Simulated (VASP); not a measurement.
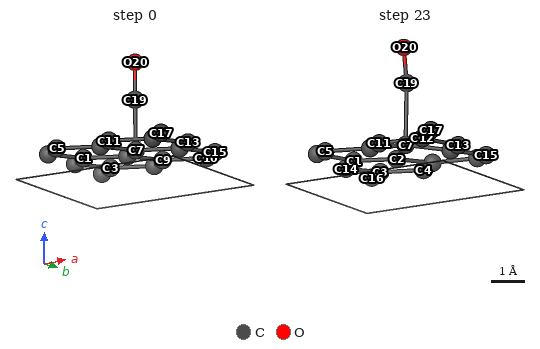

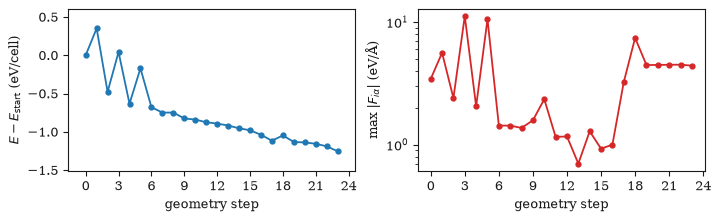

First and last geometry of a relaxation of a slab of composition C$_{19}$O, with the history of the run. The picture is a ball-and-stick view of the cell of the calculation, outlined in the plane, without the vacuum (origin shifted), seen from a free direction.

The run lets the atoms move in a fixed cell.

Computed with VASP 6.6.1, Kohn-Sham DFT of a periodic cell, PBEsol, VASP PAW PBE potentials, recommended.

Input
```
ALGO     = Fast           # electronic algorithm
EDIFF    = 1E-7           # SCF threshold, eV
EDIFFG   = -0.03          # ionic threshold
ENCUT    = 520            # plane-wave cutoff, eV
GGA      = PS             # functional
IBRION   = 2              # ionic algorithm
ISIF     = 2              # what is computed and relaxed
ISMEAR   = 0              # smearing method
LASPH    = True           # aspherical terms in the spheres
LCHARG   = False          # write CHGCAR
LREAL    = Auto         
LWAVE    = False          # write WAVECAR
NELM     = 60             # most SCF steps
NSW      = 80             # ionic steps
PREC     = Accurate       # precision mode
SIGMA    = 0.02           # smearing width, eV
```

Command:
```bash
cat potpaw_PBE.64/C/POTCAR potpaw_PBE.64/O/POTCAR > POTCAR
mpirun -np 1 vasp_std > vasp.out
```

Read the history and describe the run.

Answer. The run was cut off at its time limit before the relaxation converged, so the last structure is only a point on the way. The largest move relative to the layer's centre is that of a C atom, 0.57 Å at 20° to the normal (+c side). By element the largest moves are C 0.57 Å, O 0.46 Å. The lattice vectors keep their values. Some distances before and after: C–C 2.056 → 2.639 Å, C–C 2.102 → 2.617 Å, C–C 1.553 → 1.923 Å, C–C 1.424 → 1.514 Å. Bond angles that change, for instance: C–C–O 176.7° → 160.2°, C–C–C 87.3° → 101.6°, C–C–C 89.7° → 99.1°. After 23 geometry steps the energy has fallen by 1.254 eV per cell of the calculation. Largest force component: 3.4 eV/Å at the start, 4.4 eV/Å at the end. At step 1 the optimiser overshot: the energy rose above the start, and later steps came back. It ran on 1 thread of Intel(R) Xeon(R) 6975P-C (Granite Rapids), on a shared host.

Cost: the PBEsol relaxation behind this (20 atoms in its input) was stopped at its time limit after 68 min of wall time on one MPI rank of Intel Xeon 6975P-C (Granite Rapids). The machine was shared, so the time is rough.
